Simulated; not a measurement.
A series of calculations on CH$_{8}$AlN

### Relaxation

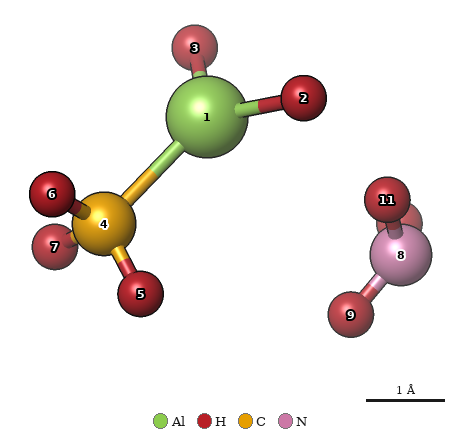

This is the input geometry for a relaxation of CH8AlN. The picture is a ball-and-stick view, seen at a tilt.

The run was meant to prepare an end point of a later path (reaction) calculation, from a guessed geometry; whether the relaxed structure still is that end point isn't judged here.

Method: RHF/def2-SVP.

The input:
```yaml
crystal:
  periodic: [false, false, false]
  atoms:
    - { symbol: Al, position_ang: [-0.050927, 0.272794, 0.043974] }
    - { symbol: H, position_ang: [-0.155021, 0.241818, 1.60812] }
    - { symbol: H, position_ang: [1.372711, 0.47621, -0.618377] }
    - { symbol: C, position_ang: [-1.679528, 0.082598, -1.043728] }
    - { symbol: H, position_ang: [-2.36812, -0.660694, -0.62942] }
    - { symbol: H, position_ang: [-2.228957, 1.031151, -1.065535] }
    - { symbol: H, position_ang: [-1.469044, -0.190167, -2.080681] }
    - { symbol: "N", position_ang: [0.122908, -2.554698, 1.340091] }
    - { symbol: H, position_ang: [-0.613895, -2.791617, 0.702248] }
    - { symbol: H, position_ang: [1.020937, -2.630521, 0.899702] }
    - { symbol: H, position_ang: [-0.018763, -1.622974, 1.750606] }
basis:
  gaussian: { orbitals: def2-SVP }
hamiltonian:
  xc: hf
relax:
  f_tol: 0.03
  max_steps: 50
```

Launched with:
```bash
dft run input.yaml --threads 1 --pin off --max-ram 2048MiB --backend cpu --events-out ev --progress --plain --runs-dir out
```

**What does the optimiser find from here?**

Over 21 accepted moves (24 points after the start) the energy falls by 124.0 kJ/mol. The largest force component goes from 1.3 to 0.027 eV/Å. The line search rejected the trial steps at points 12, 18, 21 of the run, counted from 0. The forces were under the threshold at step 11 (counted from 0), but the run went on from there. The largest moves after the best rigid fit, 0.97 Å, are those of H9 and H11. Largest moves by element: H 0.97 Å, N 0.74 Å, Al 0.34 Å, C 0.21 Å. Some distances before and after: Al1–N8 3.115 → 2.099 Å, Al1–H2 1.568 → 1.604 Å, Al1–C4 1.968 → 1.992 Å, Al1–H3 1.583 → 1.604 Å. New bonds form, among them: Al1–N8 (3.12 → 2.10 Å). Bond angles that change, for instance: H3–Al1–C4 121.7° → 117.5°, H9–N8–H11 111.5° → 107.7°, H9–N8–H10 111.1° → 107.6°.

History of the run:

```tsv
step	E − E(0), kJ/mol	largest force component, eV/Å	note
0	0.00	1.3236	
1	-10.07	0.5833	
2	-13.95	0.5179	
3	-15.10	0.6310	
4	-16.43	0.4919	
5	-25.93	0.9825	
6	-55.19	1.8777	
7	-97.19	2.0565	
8	-109.91	2.1993	
9	-120.96	0.1478	
10	-121.17	0.1581	
11	-121.77	0.0207	
12	-118.64	0.9737	rejected
13	-121.90	0.0486	
14	-121.95	0.2790	
15	-122.36	0.1334	
16	-123.03	0.0132	
17	-123.21	0.2404	
18	-123.21	0.2619	rejected
19	-123.53	0.0363	
20	-123.76	0.0203	
21	-122.83	0.5349	rejected
22	-123.87	0.1085	
23	-123.95	0.0822	
24	-124.01	0.0271
```

Final geometry:

```xyz
11

Al   -0.0162   -0.0109    0.2207
H    -0.0533    0.6927    1.6618
H     1.3741    0.0661   -0.5752
C    -1.6936   -0.0098   -0.8532
H    -2.5735   -0.3028   -0.2671
H    -1.9035    0.9931   -1.2428
H    -1.6432   -0.6749   -1.7241
N     0.0927   -2.0140    0.8389
H     0.0881   -2.6474    0.0536
H     0.9425   -2.1780    1.3575
H    -0.6818   -2.2602    1.4368
```

After the run, drawn alike:

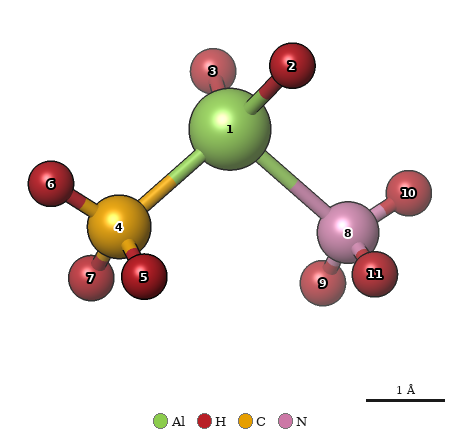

Limits of the set-up: Hartree-Fock leaves out electron correlation.

### Relaxation

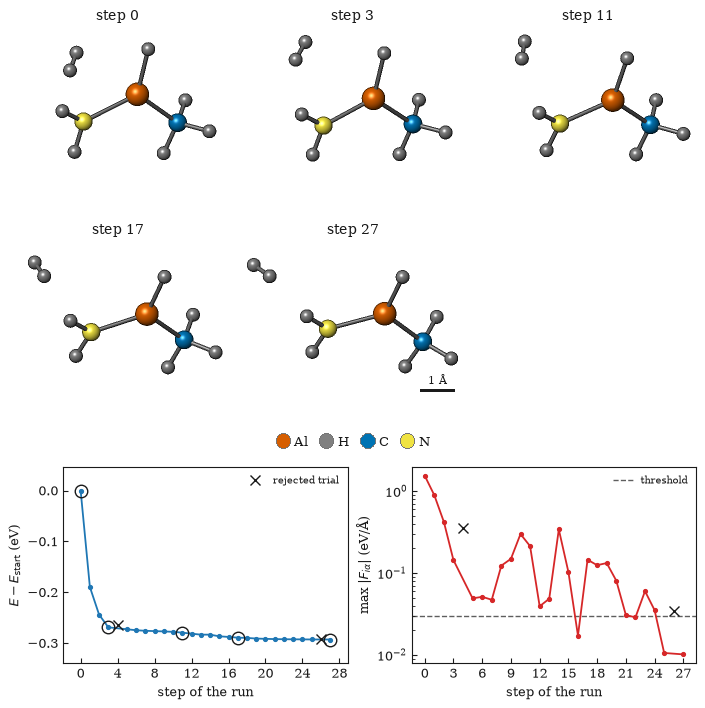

Frames of a relaxation of CH$_{8}$AlN, marked on the history of the run. The picture is a ball-and-stick view, seen at a tilt.

The run was meant to prepare an end point of a later path (reaction) calculation, from a guessed geometry; whether the relaxed structure still is that end point isn't judged here.

Level of theory: RHF/def2-SVP. (no spin polarisation; force threshold 0.03 eV/Å; at most 50 steps)

Describe the path.

The atom that moves furthest after the best rigid fit is an H atom (1.77 Å). By element the largest moves are H 1.77 Å, Al 0.45 Å, C 0.37 Å, N 0.35 Å. Near-neighbour distances that change, for instance: Al–N 1.862 → 1.774 Å, H–H 0.715 → 0.747 Å, Al–H 1.577 → 1.582 Å. The energy falls by 0.293 eV in 25 accepted moves (27 points after the start). Largest force component: 1.5 eV/Å at the start, 0.01 eV/Å at the end. The line search rejected the trial steps at points 4, 26 of the run, counted from 0. The forces were under the threshold at step 16 (counted from 0), but the run went on from there. Cost: 43 s on 1 thread of Arm Neoverse V1 (shared host), peak memory 0.14 GiB. From step 0 to 3: an H atom moves most (0.58 Å), energy −0.269 eV. From step 3 to 11: an H atom moves most (0.50 Å), energy −0.010 eV. From step 11 to 17: an H atom moves most (0.58 Å), energy −0.010 eV. From step 17 to 27: an H atom moves most (0.48 Å), energy −0.004 eV.

```
step  E − E(0), eV  largest force component, eV/Å      note
   0        0.0000                         1.5457          
   1       -0.1896                         0.8934          
   2       -0.2441                         0.4210          
   3       -0.2689                         0.1438          
   4       -0.2644                         0.3535  rejected
   5       -0.2727                         0.0490          
   6       -0.2746                         0.0512          
   7       -0.2757                         0.0471          
   8       -0.2763                         0.1231          
   9       -0.2770                         0.1491          
  10       -0.2778                         0.2994          
  11       -0.2794                         0.2131          
  12       -0.2814                         0.0392          
  13       -0.2833                         0.0485          
  14       -0.2833                         0.3409          
  15       -0.2865                         0.1032          
  16       -0.2878                         0.0172          
  17       -0.2892                         0.1454          
  18       -0.2897                         0.1247          
  19       -0.2910                         0.1323          
  20       -0.2916                         0.0807          
  21       -0.2921                         0.0307          
  22       -0.2923                         0.0287          
  23       -0.2925                         0.0601          
  24       -0.2926                         0.0352          
  25       -0.2928                         0.0106          
  26       -0.2928                         0.0346  rejected
  27       -0.2929                         0.0101
```

Limits of the set-up: the start holds two separate molecules, 2.3 Å apart at their closest, whose relative position is a soft coordinate and is computed without a dispersion correction; Hartree-Fock leaves out electron correlation.

### Path

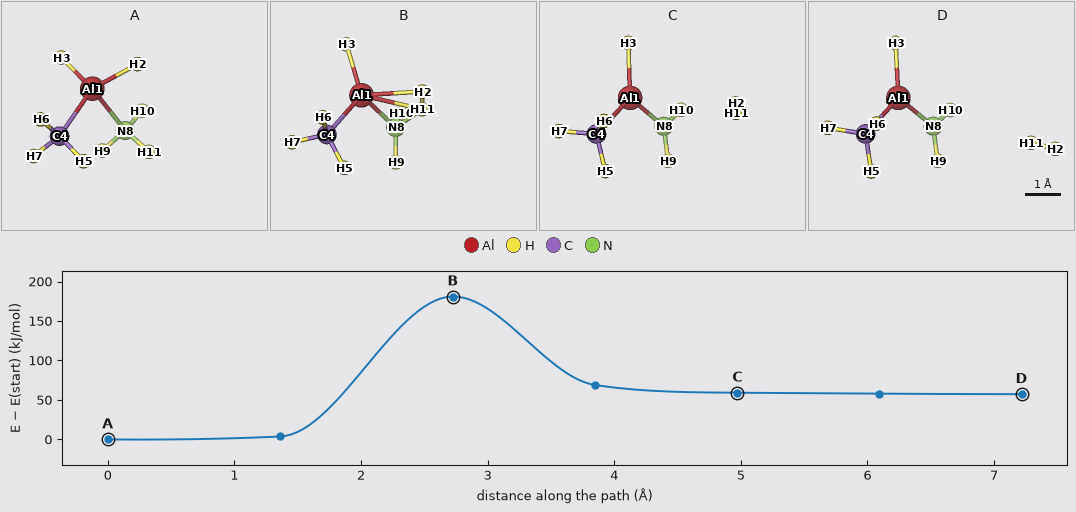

A search for the minimum-energy path of CH8AlN by the nudged elastic band. Images are numbered from 0 (start) to 6 (end). Frames A to D are images 0, 2, 4, 6. The picture is a ball-and-stick view, seen from a free direction.

These are results of RHF/def2-SVP, not measurements. Set-up: 5 movable images; climbing image; force threshold 0.05 eV/Å; iteration limit 60; starting path through a guess of the saddle point.

Q: Describe the mechanism and the energy profile.

A: The energy climbs by 181.0 kJ/mol to image 2 and then falls by 123.7 kJ/mol, so the end point sits at +57.3 kJ/mol. Breaking: Al1–H2 (1.60 → 1.83 at the top → 4.74 Å), N8–H11 (1.01 → 1.39 at the top → 3.01 Å). Forming: H2–H11 (3.03 → 1.00 at the top → 0.75 Å). The band converged in 17 iterations. The largest component of the band force went from 5.6 to 0.041 eV/Å. The climbing image converged on the top of the path. Its vibrational analysis gives one imaginary mode (1730i cm⁻¹), as a transition state must have.

Limits of the set-up: Hartree-Fock leaves out electron correlation.
